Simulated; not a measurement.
**CoIrSi3: geometry relaxation (part 1 of 3)**

- system: CoIrSi3 (Pm-3m, 5 atoms in the cell)
- method: DFT PBE, scalar-relativistic, plane waves, PAW, spin-polarised

The structure was made by a generator, so it may or may not be a known phase. Figures and captions count atoms from 1; the log counts them from 0 in places.

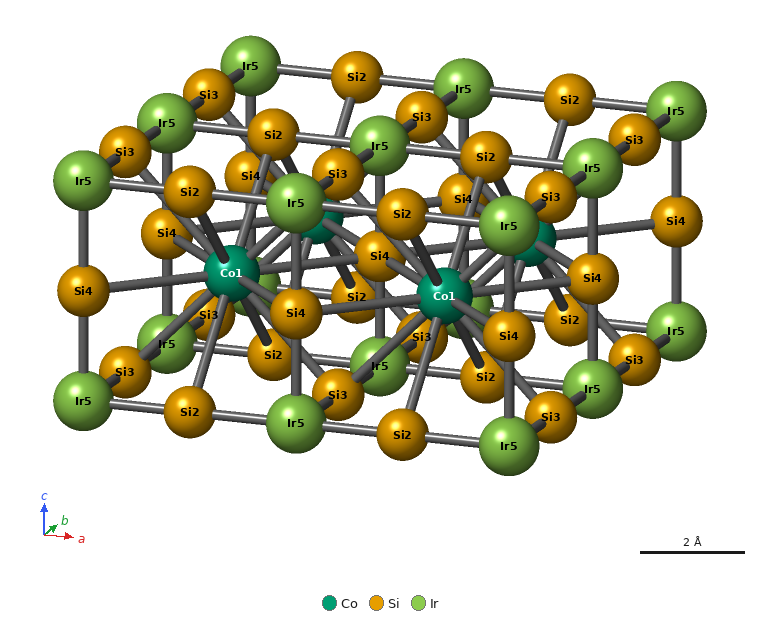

The input geometry (ball-and-stick view of the cell of the calculation, repeated 2 × 2 × 1, seen slightly off an axis; atoms are numbered from 1 in the order of the input).

## The input
```yaml
crystal:
  lattice:
    - [4.4233185, 0.0, 0.0]
    - [0.0, 4.4233185, 0.0]
    - [0.0, 0.0, 4.4233185]
  atoms:
    - { symbol: Co, position: [0.5, 0.5, 0.5], spin: 3.0 }
    - { symbol: Si, position: [0.5, 0.0, 0.0] }
    - { symbol: Si, position: [0.0, 0.5, 0.0] }
    - { symbol: Si, position: [0.0, 0.0, 0.5] }
    - { symbol: Ir, position: [0.0, 0.0, 0.0] }
basis:
  ecutwfc: 420
kpoints:
  mp_grid: { grid: [4, 4, 4] }
hamiltonian:
  xc: pbe
scf:
  occupations: { method: gaussian, width: 0.1 }
  lower_state_search: "off"
output:
  forces: true
  stress: true
  eigenvalues: true
  populations: true
magnetization:
  spin_polarized: true
relax:
  adjacent_minimum: "off"
  f_tol: 0.04
  max_steps: 70
  cell: { stress_tol: 0.4 }
```

Hardware: 1 thread of AMD EPYC (Zen 3), 189 GiB of memory available, shared host.

Launch command:
```bash
dft run input.yaml --threads 1 --pin off --max-ram 2560MiB --backend cpu --events-out ev --progress --plain --runs-dir out
```

## The program's output
```
Engine: dft, x86_64-unknown-linux-gnu
Pseudopotentials: kind: paw
Pseudopotential: Co, paw, valence charge 17, recommended cutoff 420 eV (normal), Co.paw
Pseudopotential: Si, paw, valence charge 4, recommended cutoff 420 eV (normal), Si.paw
Pseudopotential: Ir, paw, valence charge 17, recommended cutoff 420 eV (normal), Ir.paw
Functional definition: PBE
  parameter kappa = 0.804
  parameter beta = 0.06672455060314922
  exchange = pbe_x(kappa = kappa, mu = beta*pi^2/3)
  correlation = pbe_c(beta = beta)
Crystal: 5 atoms, lattice volume = 86.546 Å³
Basis set: ecut = 420 eV, 1743 PW (Γ), exchange–correlation on 60×60×60 points (8 copies of the dense FFT grid, shifted against one another)
Bands: 30, of which v1, the nominal top of the filled ones, is band 23 counted from 1 (22 counted from 0)
Symmetry: 48 space group operations
Space group: Pm-3m (ITA 221), of the structure as read, at distance tolerance 4.4e-5 Å
Magnetic group: BNS 221.92 (UNI 1594), of the structure as read, at distance tolerance 4.4e-5 Å
k-points: 10 of 64
Non-local potential: Co, projectors of the file, l = 0: 3, l = 1: 2, l = 2: 3, l = 3: 1
Non-local potential: Si, projectors of the file, l = 0: 2, l = 1: 2, l = 2: 2
Non-local potential: Ir, projectors of the file, l = 0: 3, l = 1: 2, l = 2: 2, l = 3: 1
PAW form: soft (Blöchl's): semilocal exchange-correlation on the pseudo side does not see the compensation charge
PAW one-centre angular grid: Co, 590 points (default); XC on 64 Gauss nodes
PAW one-centre angular grid: Si, 110 points (default); XC on 64 Gauss nodes
PAW one-centre angular grid: Ir, 590 points (default); XC on 64 Gauss nodes
Initial density: superposition of atomic densities (chi_scale 0.1, normalization cell)
Starting moments: Σ|m| = 3 μB on 1 of 5 sites
Initial wavefunctions: pseudopotential atomic-orbital guess
Functional: x = pbe(κ = 0.804, μ = 0.2195149727645171), c = pbe(β = 0.06672455060314922)
SCF iter   1: F=—  HF=-18965.981605 eV  |F-HF|=—  |Δ(HF+E_count)|=         —  Δρ=2.12e-1 (↑3.26e-2 ↓2.12e-1)  dr2=3.36e1  dr2_m=1.01e1  M=0.241 μB ∫|m|=0.952 μB  β_m=0.30  ethr=3.10e-3  ⟨swp⟩=6.5  Hψ=2639  notcnv=0
preconditioner: auto → Kerker (q_TF=auto, 2.456 Å⁻¹)  [metal: Δε(μ)=0.103 eV  Ē_g=7.214 eV  σ=0.100 eV  W_gap=0.46  n_scr=18 (ndim 8)  ℏωp=21.9 eV  f_vac=0.000  D(μ)=2.77/eV (n_scr^D=18)]
spin=Collinear: Kerker preconditioning applied to the charge; magnetization (m = ρ↑ − ρ↓) channel mixes plain (no charge-response kernel on spin).
SCF iter   2: F=—  HF=-18969.661151 eV  |F-HF|=—  |Δ(HF+E_count)|=    3.68e0  Δρ=2.10e-1 (↑1.33e-1 ↓2.10e-1)  dr2=9.33e1  dr2_m=1.28e0  M=4.196 μB ∫|m|=4.320 μB  β_m=0.30  ethr=3.10e-3  ⟨swp⟩=3.2  Hψ=1458  notcnv=0  defer=31
SCF iter   3: F=—  HF=-18963.906711 eV  |F-HF|=—  |Δ(HF+E_count)|=    5.75e0  Δρ=5.43e-2 (↑5.43e-2 ↓1.80e-2)  dr2=4.05e0  dr2_m=4.71e-1  M=2.605 μB ∫|m|=2.779 μB  β_m=0.30  ethr=3.10e-3  ⟨swp⟩=2.9  Hψ=1386  notcnv=0  defer=28
SCF iter   4: F=—  HF=-18965.392790 eV  |F-HF|=—  |Δ(HF+E_count)|=    1.49e0  Δρ=2.38e-1 (↑3.12e-2 ↓2.38e-1)  dr2=3.94e1  dr2_m=1.30e1  M=0.107 μB ∫|m|=0.992 μB  β_m=0.30  ethr=3.10e-3  ⟨swp⟩=2.8  Hψ=1376  notcnv=0  defer=20
SCF iter   5: F=—  HF=-18963.689669 eV  |F-HF|=—  |Δ(HF+E_count)|=    1.70e0  Δρ=5.33e-2 (↑5.33e-2 ↓3.92e-2)  dr2=6.96e0  dr2_m=4.96e-2  M=2.876 μB ∫|m|=3.141 μB  β_m=0.30  ethr=3.10e-3  ⟨swp⟩=2.6  Hψ=1352  notcnv=0  defer=25
SCF iter   6: F=—  HF=-18963.464121 eV  |F-HF|=—  |Δ(HF+E_count)|=   2.26e-1  Δρ=4.56e-2 (↑4.56e-2 ↓3.96e-2)  dr2=2.90e-2  dr2_m=1.43e0  M=1.944 μB ∫|m|=2.494 μB  β_m=0.30  ethr=3.10e-3  ⟨swp⟩=1.9  Hψ=826  notcnv=0  defer=19
SCF iter   7: F=—  HF=-18963.607596 eV  |F-HF|=—  |Δ(HF+E_count)|=   1.43e-1  Δρ=5.92e-2 (↑3.64e-2 ↓5.92e-2)  dr2=5.53e-1  dr2_m=1.80e0  M=1.451 μB ∫|m|=2.249 μB  β_m=0.30  ethr=6.30e-5  ⟨swp⟩=1.8  Hψ=665  notcnv=0  defer=19
SCF iter   8: F=—  HF=-18963.703746 eV  |F-HF|=—  |Δ(HF+E_count)|=   9.62e-2  Δρ=3.12e-2 (↑3.12e-2 ↓1.54e-2)  dr2=1.94e-1  dr2_m=4.17e-1  M=1.735 μB ∫|m|=2.435 μB  β_m=0.30  ethr=6.30e-5  ⟨swp⟩=2.0  Hψ=984  notcnv=0  defer=20
Mixer restart at iter 8: flushing history
spin-set hold released at iteration 8 (the charge has settled, or the pull on large starting moments outlasts its swing): the magnetisation degrees of freedom join the quasi-Newton model from the next iteration; the mixer history was flushed
SCF iter   9: F=—  HF=-18963.812890 eV  |F-HF|=—  |Δ(HF+E_count)|=   1.09e-1  Δρ=6.26e-2 (↑1.91e-2 ↓6.26e-2)  dr2=1.70e0  dr2_m=1.31e0  M=1.181 μB ∫|m|=1.978 μB  β_m=0.65  ethr=6.30e-5  ⟨swp⟩=2.0  Hψ=1280  notcnv=0  defer=21  recentre
SCF iter  10: F=—  HF=-18964.018657 eV  |F-HF|=—  |Δ(HF+E_count)|=   2.06e-1  Δρ=9.57e-2 (↑1.15e-2 ↓9.57e-2)  dr2=6.63e0  dr2_m=2.12e0  M=0.631 μB ∫|m|=1.696 μB  β_m=0.29  ethr=6.30e-5  ⟨swp⟩=2.0  Hψ=1101  notcnv=0  defer=21
SCF iter  11: F=—  HF=-18963.836826 eV  |F-HF|=—  |Δ(HF+E_count)|=   1.82e-1  Δρ=1.90e-2 (↑1.90e-2 ↓1.33e-2)  dr2=7.68e-1  dr2_m=1.40e-2  M=1.394 μB ∫|m|=2.425 μB  β_m=0.53  ethr=6.30e-5  ⟨swp⟩=2.8  Hψ=1273  notcnv=0  defer=22
SCF iter  12: F=—  HF=-18963.834250 eV  |F-HF|=—  |Δ(HF+E_count)|=   2.58e-3  Δρ=9.98e-3 (↑8.25e-3 ↓9.98e-3)  dr2=1.90e-1  dr2_m=7.80e-3  M=1.027 μB ∫|m|=2.101 μB  β_m=0.63  ethr=6.30e-5  ⟨swp⟩=2.2  Hψ=1144  notcnv=0  defer=21
SCF iter  13: F=—  HF=-18963.831975 eV  |F-HF|=—  |Δ(HF+E_count)|=   2.27e-3  Δρ=3.19e-3 (↑2.11e-3 ↓3.19e-3)  dr2=3.82e-3  dr2_m=3.51e-3  M=0.941 μB ∫|m|=1.872 μB  β_m=0.82  ethr=6.30e-5  ⟨swp⟩=2.6  Hψ=962  notcnv=0  defer=21
SCF iter  14: F=—  HF=-18963.841171 eV  |F-HF|=—  |Δ(HF+E_count)|=   9.20e-3  Δρ=3.61e-3 (↑9.28e-4 ↓3.61e-3)  dr2=1.02e-2  dr2_m=2.26e-3  M=1.047 μB ∫|m|=1.867 μB  β_m=0.91  ethr=8.31e-6  ⟨swp⟩=2.0  Hψ=943  notcnv=0  defer=20
SCF iter  15: F=—  HF=-18963.852106 eV  |F-HF|=—  |Δ(HF+E_count)|=   1.09e-2  Δρ=4.82e-3 (↑1.46e-3 ↓4.82e-3)  dr2=7.03e-3  dr2_m=7.18e-3  M=1.070 μB ∫|m|=1.881 μB  β_m=0.95  ethr=8.31e-6  ⟨swp⟩=2.0  Hψ=1015  notcnv=0  defer=20
SCF iter  16: F=—  HF=-18963.841741 eV  |F-HF|=—  |Δ(HF+E_count)|=   1.04e-2  Δρ=3.36e-3 (↑4.30e-4 ↓3.36e-3)  dr2=4.86e-3  dr2_m=2.59e-3  M=1.039 μB ∫|m|=1.844 μB  β_m=0.33  ethr=8.31e-6  ⟨swp⟩=2.0  Hψ=983  notcnv=0  defer=20
SCF iter  17: F=—  HF=-18963.835006 eV  |F-HF|=—  |Δ(HF+E_count)|=   6.73e-3  Δρ=9.62e-4 (↑6.16e-4 ↓9.62e-4)  dr2=2.20e-4  dr2_m=4.28e-4  M=0.988 μB ∫|m|=1.802 μB  β_m=0.99  ethr=8.31e-6  ⟨swp⟩=2.4  Hψ=1012  notcnv=0  defer=20
SCF iter  18: F=—  HF=-18963.838513 eV  |F-HF|=—  |Δ(HF+E_count)|=   3.51e-3  Δρ=2.11e-3 (↑3.57e-4 ↓2.11e-3)  dr2=6.05e-4  dr2_m=1.04e-3  M=1.011 μB ∫|m|=1.826 μB  β_m=0.99  ethr=4.79e-7  ⟨swp⟩=2.0  Hψ=1082  notcnv=0  defer=20
SCF iter  19: F=—  HF=-18963.840203 eV  |F-HF|=—  |Δ(HF+E_count)|=   1.69e-3  Δρ=2.76e-3 (↑1.49e-4 ↓2.76e-3)  dr2=2.45e-3  dr2_m=1.57e-3  M=1.021 μB ∫|m|=1.841 μB  β_m=0.99  ethr=4.79e-7  ⟨swp⟩=2.2  Hψ=1004  notcnv=0  defer=20
SCF iter  20: F=—  HF=-18963.837742 eV  |F-HF|=—  |Δ(HF+E_count)|=   2.46e-3  Δρ=2.09e-3 (↑2.72e-4 ↓2.09e-3)  dr2=1.47e-3  dr2_m=8.70e-4  M=1.005 μB ∫|m|=1.813 μB  β_m=0.32  ethr=4.79e-7  ⟨swp⟩=2.0  Hψ=1098  notcnv=0  defer=21
SCF iter  21: F=—  HF=-18963.835116 eV  |F-HF|=—  |Δ(HF+E_count)|=   2.63e-3  Δρ=1.15e-3 (↑3.54e-4 ↓1.15e-3)  dr2=1.81e-4  dr2_m=3.88e-4  M=0.989 μB ∫|m|=1.803 μB  β_m=0.90  ethr=4.79e-7  ⟨swp⟩=2.0  Hψ=1083  notcnv=0  defer=21
SCF iter  22: F=—  HF=-18963.834029 eV  |F-HF|=—  |Δ(HF+E_count)|=   1.09e-3  Δρ=1.86e-3 (↑5.12e-4 ↓1.86e-3)  dr2=4.37e-3  dr2_m=3.95e-4  M=0.974 μB ∫|m|=1.758 μB  β_m=0.79  ethr=3.94e-7  ⟨swp⟩=2.5  Hψ=1097  notcnv=0  defer=21  recentre
SCF iter  23: F=—  HF=-18963.833713 eV  |F-HF|=—  |Δ(HF+E_count)|=   3.16e-4  Δρ=5.63e-4 (↑2.25e-4 ↓5.63e-4)  dr2=4.01e-4  dr2_m=4.83e-5  M=0.962 μB ∫|m|=1.744 μB  β_m=0.97  ethr=3.94e-7  ⟨swp⟩=2.3  Hψ=855  notcnv=0  defer=21
SCF iter  24: F=—  HF=-18963.833565 eV  |F-HF|=—  |Δ(HF+E_count)|=   1.48e-4  Δρ=2.55e-4 (↑4.76e-5 ↓2.55e-4)  dr2=4.01e-5  dr2_m=1.52e-5  M=0.942 μB ∫|m|=1.710 μB  β_m=0.99  ethr=3.94e-7  ⟨swp⟩=2.0  Hψ=1023  notcnv=0  defer=21
SCF iter  25: F=—  HF=-18963.833656 eV  |F-HF|=—  |Δ(HF+E_count)|=   9.07e-5  Δρ=1.58e-4 (↑1.73e-5 ↓1.58e-4)  dr2=1.82e-5  dr2_m=5.32e-6  M=0.937 μB ∫|m|=1.702 μB  β_m=0.99  ethr=8.72e-8  ⟨swp⟩=2.0  Hψ=758  notcnv=0  defer=21
SCF iter  26: F=—  HF=-18963.833653 eV  |F-HF|=—  |Δ(HF+E_count)|=   3.53e-6  Δρ=8.41e-5 (↑1.54e-5 ↓8.41e-5)  dr2=7.12e-6  dr2_m=1.02e-6  M=0.937 μB ∫|m|=1.703 μB  β_m=1.00  ethr=3.95e-8  ⟨swp⟩=1.1  Hψ=578  notcnv=0  defer=21
SCF iter  27: F=—  HF=-18963.833650 eV  |F-HF|=—  |Δ(HF+E_count)|=   2.08e-6  Δρ=6.01e-5 (↑1.76e-5 ↓6.01e-5)  dr2=4.87e-6  dr2_m=3.74e-7  M=0.939 μB ∫|m|=1.705 μB  β_m=0.87  ethr=1.55e-8  ⟨swp⟩=2.0  Hψ=649  notcnv=0  defer=21
SCF iter  28: F=—  HF=-18963.833651 eV  |F-HF|=—  |Δ(HF+E_count)|=   3.21e-7  Δρ=4.53e-5 (↑8.06e-6 ↓4.53e-5)  dr2=2.07e-6  dr2_m=3.09e-7  M=0.941 μB ∫|m|=1.708 μB  β_m=0.94  ethr=1.06e-8  ⟨swp⟩=2.0  Hψ=722  notcnv=0  defer=21
SCF iter  29: F=—  HF=-18963.833650 eV  |F-HF|=—  |Δ(HF+E_count)|=   5.80e-7  Δρ=2.26e-5 (↑4.96e-6 ↓2.26e-5)  dr2=5.69e-7  dr2_m=6.82e-8  M=0.941 μB ∫|m|=1.707 μB  β_m=0.97  ethr=4.50e-9  ⟨swp⟩=1.9  Hψ=646  notcnv=0  defer=21
iter 30 did not close the SCF: its close was put off until two iterations running show no level that it waits for move by more than its bar (scf_convergence_deferred on its scf_iter line)
SCF iter  30: F=-18963.833650 eV  HF=-18963.833650 eV  |F-HF|=1.26e-8  |Δ(HF+E_count)|=   1.13e-7  Δρ=4.20e-6 (↑5.07e-7 ↓4.20e-6)  dr2=1.62e-8  dr2_m=3.16e-9  M=0.940 μB ∫|m|=1.706 μB  β_m=0.98  ethr=2.17e-10  ⟨swp⟩=8.0  Hψ=2300  notcnv=0
iter 31 did not close the SCF: its close was put off until two iterations running show no level that it waits for move by more than its bar (scf_convergence_deferred on its scf_iter line)
SCF iter  31: F=-18963.833650 eV  HF=-18963.833650 eV  |F-HF|=2.40e-9  |Δ(HF+E_count)|=   4.78e-9  Δρ=1.50e-6 (↑3.02e-7 ↓1.50e-6)  dr2=2.64e-9  dr2_m=2.95e-10  M=0.940 μB ∫|m|=1.706 μB  β_m=0.95  ethr=3.52e-11  ⟨swp⟩=2.0  Hψ=1621  notcnv=0
SCF iter  32: F=-18963.833650 eV  HF=-18963.833650 eV  |F-HF|=2.18e-11  |Δ(HF+E_count)|=  1.53e-10  Δρ=1.39e-7 (↑1.76e-8 ↓1.39e-7)  dr2=1.77e-11  dr2_m=3.90e-12  M=0.940 μB ∫|m|=1.706 μB  ethr=5.74e-12  ⟨swp⟩=1.0  Hψ=1260  notcnv=0
The SCF converged. Along the directions that its mixing steps explored, a Ritz value of the dielectric operator 1 − χ₀K read negative at each of the last 4 readings (its real part and the size of its imaginary part sum to between -0.27 and -0.24).
SCF 1 converged in 32 iterations: F = -18963.833650 eV  dr2 = 1.77e-11
  greatest PAW one-centre occupation: 1.002 electrons in one spin orbital (limit 2), on the Co atom at site 0 (counted from 0), in its partial waves of l = 1
relax step   1: F+E_penalty+E_count = -18963.83365011 eV  Δ(F+E_penalty+E_count) = +0.000e0 eV  max|allowed force component| = 4.902e-28 eV/Å  Δτ_max = 0.0000 Å  P = +15.280 GPa  Ω = 86.546 Å³  (32 SCF iters, dr2 threshold 1.00e-7 eV, accepted)
Crystal: 5 atoms, lattice volume = 96.723 Å³
Basis set: ecut = 420 eV, 1863 PW (Γ), exchange–correlation on 60×60×60 points (8 copies of the dense FFT grid, shifted against one another)
Initial density: handed on by an earlier stage of this run
Starting moments: Σ|m| = 3 μB on 1 of 5 sites; this step starts from the density that it was given
Initial wavefunctions: those handed on with the density
iter 1 solved again at ethr=6.16e-4 eV; its pass at ethr=3.10e-3 eV (dr2=2.83e-1 eV) is discarded
```

Timing: the PBE cell relaxation behind this (5 atoms in its input) took 40 s on one thread of AMD EPYC (Zen 3). The machine was shared, so the time is rough. The program was a development build.
